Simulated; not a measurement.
## Electronic structure of AlNF (slab) in real space

Input file:

```
crystal:
  lattice:
    - [3.1214342925, 0.0, 0.0]
    - [-1.5607171463, 2.7032413935, 0.0]
    - [0.0, 0.0, 17.0]
  atoms:
    - { symbol: Al, position: [0.3333333333, 0.6666666667, 0.2352941176] }
    - { symbol: "N", position: [0.6666666667, 0.3333333333, 0.2352941176] }
    - { symbol: F, position: [0.6666666667, 0.3333333333, 0.4017647059], spin: 1.0 }
basis:
  ecutwfc: 420
kpoints:
  mp_grid: { grid: [9, 9, 1] }
hamiltonian:
  xc: pbe
  dispersion: d3bj
scf:
  occupations: { method: gaussian, width: 0.05 }
output:
  forces: true
  eigenvalues: true
  populations: true
  write_density: true
  write_potential: true
  elf: true
  volumetric_format: npy
magnetization:
  spin_polarized: true
efield:
  axis: 3
  dipole_correction: true
  ramp_width: 0.04
```

Launched as:

```sh
dft run input.yaml --threads 1 --pin off --max-ram 3072MiB --backend cpu --events-out ev --progress --plain --runs-dir out
```

Not relaxed (largest force 1.3 eV/Å); spin-polarised.

The calculation used DFT PBE+D3(BJ), scalar-relativistic, plane waves, PAW.

Core electrons are frozen (PAW), and the valence fields are smoothed inside the atomic spheres.

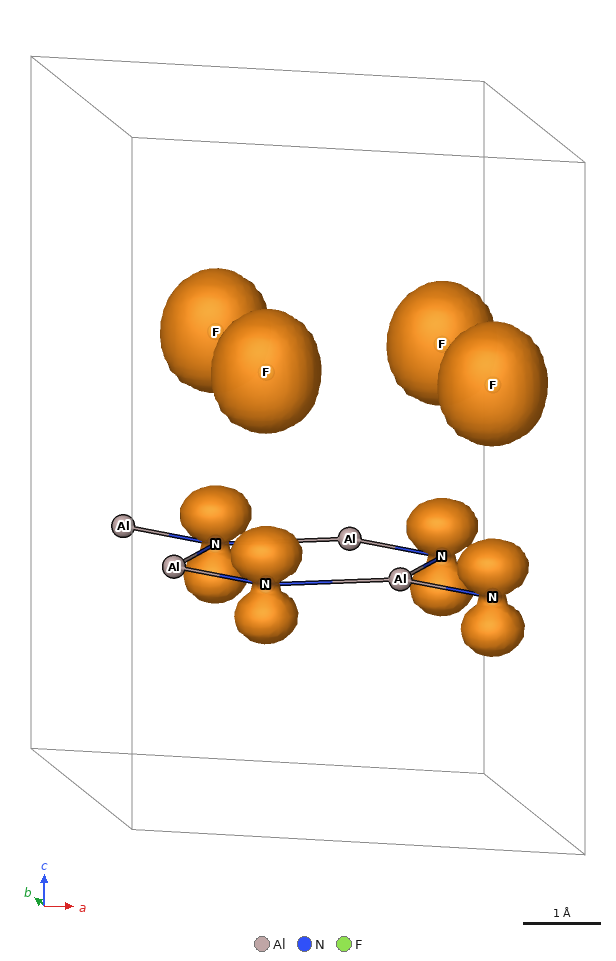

Figure 1. Isosurface of the spin density (up minus down) at +0.08 e/Å³ (orange), seen slightly off an axis. Sticks mark near contacts.

Describe the spin distribution.

Answer. The spin density sits on F: +0.8 μB in one cell of 3 atoms, with smaller moments on N (up to +0.14 μB): a single local moment. The cell of the calculation (3 atoms) carries 1.0 μB of net spin moment.

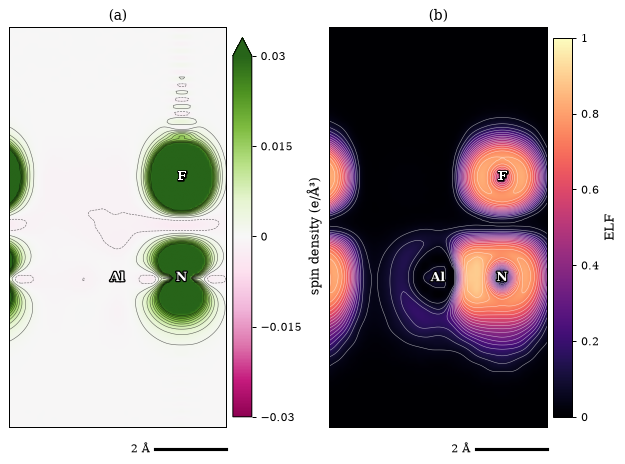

Figure 2. (a) spin density; (b) ELF on the (110) plane of the calculation cell, a cut from vacuum to vacuum.

Describe what can be read from this map.

Answer. Atoms in the plane: Al, N and F. Al–N (1.80 Å): the ELF peaks at about 0.90 in the valence shell of N, 0.7 Å from its nucleus, and is about 0.90 at the midpoint. N–F (2.83 Å): the ELF is about 0.05 at the midpoint: no localised pair shows between them.

Metal or insulator at this level of theory?

Answer. It is gapless in this calculation (a metal or semimetal).

Timing: the PBE+D3(BJ) single point behind this (3 atoms in its input) needed 13 s of wall time on one thread of Arm Neoverse V1. The host was shared, and the program was a development build.
